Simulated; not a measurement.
A series of calculations on C16N

Part 1: Relaxation

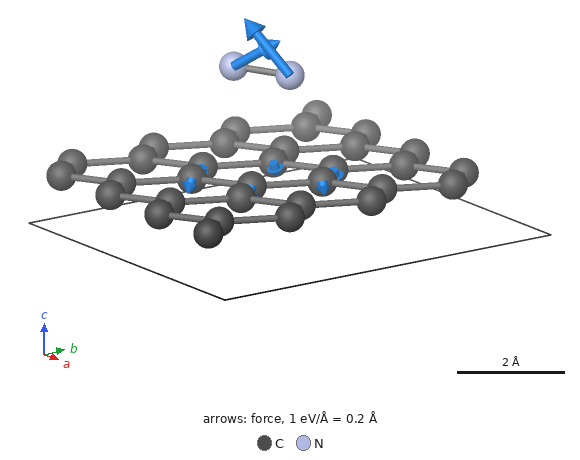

Starting geometry of a slab of composition C$_{16}$N with the computed forces as blue arrows. A ball-and-stick model of the cell of the calculation, outlined in the plane, without the vacuum (origin shifted), seen slightly off an axis.

It is N2 on graphene monolayer, set down by a guess. The run prepares the start of a later molecular dynamics calculation, from a guessed geometry.

All numbers below come from DFT PBE-D3(BJ), scalar-relativistic, plane waves, PAW. Settings: plane-wave cutoff 420 eV; k-point mesh 1 × 1 × 1; occupations fermi dirac; smearing width 0.02 eV; no spin polarisation; atoms relaxed in a fixed cell; force threshold 0.08 eV/Å; at most 25 steps.

> What follows when this structure is relaxed?

It isn't relaxed: the largest force vector, on an N atom, is 6.96 eV/Å. The final displacements follow the starting forces only in part (cosine between the two patterns 0.62). The atom that moves furthest relative to the structure's centre is an N atom (1.30 Å along the normal (+c)). By element the largest moves are N 1.30 Å, C 0.09 Å. The cell stays as it was. Among the contacts that change: N–N 1.154 → 1.102 Å. The energy falls by 2.715 eV per cell of the calculation in 8 geometry steps. Largest force component: 5.1 eV/Å at the start, 0.0093 eV/Å at the end. The forces were under the threshold at step 6 (counted from 0), but the run went on from there. Cost: 45 s on 2 threads of Arm Neoverse V1 (shared host), peak memory 0.81 GiB.

Part 2: Dynamics

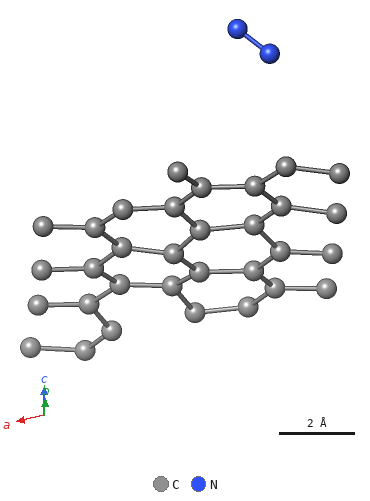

Starting frame of a dynamics run of N2 on graphene monolayer (34 atoms in the cell). It starts from the last geometry of an earlier run, with fresh velocities. The picture is a ball-and-stick view of the simulation cell, with the vacuum cut short, seen from a free direction. Bonds to atoms that aren't drawn are left out.

Computed with an electronic-structure code, DFT PBE-D3(BJ), scalar-relativistic, plane waves, PAW.

Input
```yaml
crystal:
  lattice:
    - [9.864, 0.0, 0.0]
    - [-4.932, 8.542475, 0.0]
    - [0.0, 0.0, 13.0]
  atoms:
    - { symbol: C, position: [0.00988903, 0.00542555, 0.07458097] }
    - { symbol: C, position: [0.1727877, 0.0843392, 0.07496784] }
    - { symbol: C, position: [0.00224424, 0.25356035, 0.06117415] }
    - { symbol: C, position: [0.16661618, 0.3378417, 0.06376586] }
    - { symbol: C, position: [-0.00092307, 0.50432998, 0.05977598] }
    - { symbol: C, position: [0.17411452, 0.59149883, 0.07493591] }
    - { symbol: C, position: [0.00031776, 0.7492374, 0.06085848] }
    - { symbol: C, position: [0.16916815, 0.83674733, 0.07330051] }
    - { symbol: C, position: [0.25241277, -0.00150639, 0.07730733] }
    - { symbol: C, position: [0.41942528, 0.0678014, 0.0676061] }
    - { symbol: C, position: [0.24489031, 0.24364711, 0.06789635] }
    - { symbol: C, position: [0.41637632, 0.32677288, 0.06389039] }
    - { symbol: C, position: [0.25467361, 0.50667273, 0.07718064] }
    - { symbol: C, position: [0.42480847, 0.58484552, 0.06582191] }
    - { symbol: C, position: [0.26262091, 0.75935816, 0.07382172] }
    - { symbol: C, position: [0.4309164, 0.83461347, 0.07179693] }
    - { symbol: C, position: [0.51100557, -0.00420442, 0.06156785] }
    - { symbol: C, position: [0.67800463, 0.0814222, 0.06593843] }
    - { symbol: C, position: [0.49720084, 0.24300952, 0.0775849] }
    - { symbol: C, position: [0.66262206, 0.3260062, 0.07881816] }
    - { symbol: C, position: [0.50268177, 0.4931222, 0.0590776] }
    - { symbol: C, position: [0.66652207, 0.57492453, 0.07190537] }
    - { symbol: C, position: [0.51063869, 0.74629926, 0.07405942] }
    - { symbol: C, position: [0.67376122, 0.82745807, 0.06629285] }
    - { symbol: C, position: [0.75684747, -0.00382168, 0.06625742] }
    - { symbol: C, position: [0.92956248, 0.09115007, 0.06767188] }
    - { symbol: C, position: [0.75520765, 0.25095296, 0.07766341] }
    - { symbol: C, position: [0.91620569, 0.34026745, 0.0701159] }
    - { symbol: C, position: [0.75038656, 0.49398854, 0.06882447] }
    - { symbol: C, position: [0.91492236, 0.58500276, 0.05927556] }
    - { symbol: C, position: [0.75692164, 0.74622648, 0.0695874] }
    - { symbol: C, position: [0.92081148, 0.83374995, 0.06809455] }
    - { symbol: "N", position: [0.32436, 0.95852121, 0.37376581] }
    - { symbol: "N", position: [0.22184976, 0.89170881, 0.32341108] }
basis:
  ecutwfc: 420.0
kpoints:
  mp_grid: { grid: [1, 1, 1] }
hamiltonian:
  xc: pbe
  dispersion: d3bj
scf:
  occupations: { method: fermi_dirac, width: 0.02 }
  lower_state_search: "off"
md:
  timestep: 1
  n_steps: 300
  ensemble: nve
  temperature: 1350.0
  initial_velocities: maxwell_boltzmann
  seed: 162156
```

Launched with:
```bash
dft run input.yaml --threads 2 --pin off --max-ram 5120MiB --backend cpu --events-out ev --progress --plain --runs-dir out
```

What does the trajectory do?

Answer. Over the second half the temperature averages 983 K (spread ±109 K). The potential energy in the second half lies on average 46.6 meV per atom above the first frame. Root-mean-square distances from the starting positions over the second half, with the common drift of all atoms taken out: N 2.72 Å, C 0.24 Å. Against the typical shortest distance between atoms in the first frame, about 1.4 Å these are large excursions, but over 300 fs one can't yet tell strong vibration from the start of diffusion. 2 of the 34 free atoms end more than three quarters of that spacing from the start. The total energy stays between 0 and 1.2 meV per atom of its start. A straight-line fit has a slope that amounts to −0.077 meV per atom over 300 fs (under 0.1 % of the mean kinetic energy), and the ripple about it is 1.4 % of the kinetic energy's fluctuation. With a drift under 2 % and a ripple under 7 %, the integration is accurate.

Along the run (each row but the first and the last is the mean over the interval that it begins):

```csv
time (fs),potential energy (meV/atom),T (K)
0.0,0.0,1350
37.0,49.9,957
74.0,42.8,1014
111.0,49.5,960
148.0,49.1,963
185.0,41.8,1021
222.0,52.4,937
259.0,47.7,975
296.0,19.2,1198
```

The paths of the atoms:

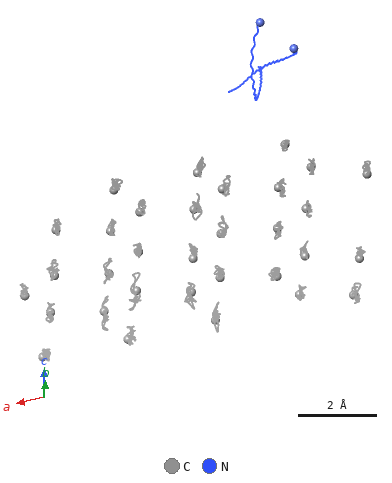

Cost: 19 min on 2 threads of Arm Neoverse V1 (shared host), peak memory 0.86 GiB.

Part 3: Energy conservation

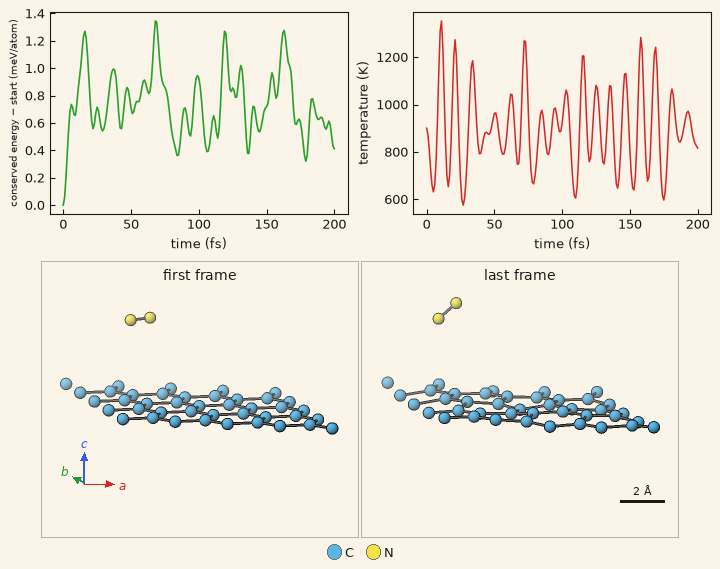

Molecular dynamics of N2 on graphene monolayer (34 atoms in the cell), 200 fs long. Style: ball-and-stick. Shown: the simulation cell, with the vacuum cut short, slightly off an axis. Bonds to atoms that aren't drawn are left out.

Computed with DFT PBE-D3(BJ), scalar-relativistic, plane waves, PAW. Run with plane-wave cutoff 420 eV; k-point mesh 1 × 1 × 1; Fermi-Dirac smearing 0.02 eV; Nosé-Hoover thermostat (NVT); set temperature 900 K; time step 1 fs; thermostat time 3.0 fs.

Is this trajectory numerically sound?

The conserved quantity stays between 0 and 1.3 meV per atom of its start. A straight-line fit has a slope that amounts to −0.064 meV per atom over 200 fs (under 0.1 % of the mean kinetic energy), and the ripple about it is 1.1 % of the kinetic energy's fluctuation. With a drift under 2 % and a ripple under 7 %, the integration is accurate. The thermostat's time constant is so short that it disturbs the motion. The mean temperature in the second half is 900 K (standard deviation 167 K). The potential energy in the second half lies on average 115 meV per atom above the first frame.

The run took 13 min on 2 threads of Arm Neoverse V1 (shared host), peak memory 0.85 GiB.
